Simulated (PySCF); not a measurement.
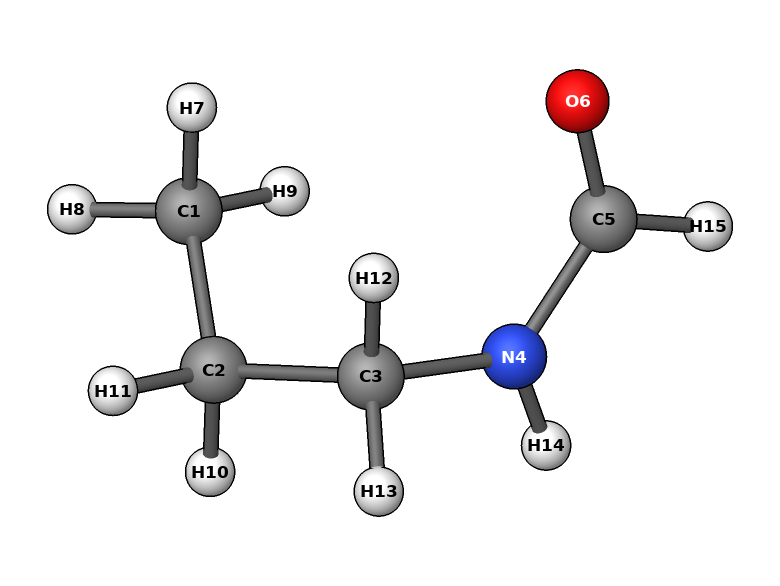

The questions are on isotropic NMR shieldings of the C atoms. Computed geometry: PBE0-D3(BJ)/def2-SVP optimisation. No frequency run is at hand to confirm it as a minimum. Properties computed with GIAO PBE0/pcSseg-1 NMR shielding, non-relativistic, IEF-PCM methanol (PySCF 2.14.0).

Give the isotropic NMR shieldings of the C atoms atom by atom.

| atom | σ (ppm) |
| --- | --- |
| C1 | 172.7 |
| C2 | 158.5 |
| C3 | 146.5 |
| C5 | 19.0 |

The PBE0/pcSseg-1 NMR shielding run behind this (15 atoms in its input) needed 13 s (wall time) on one thread of Arm Neoverse V1, with a peak memory of 0.83 GiB. The host was shared, so the time is rough.
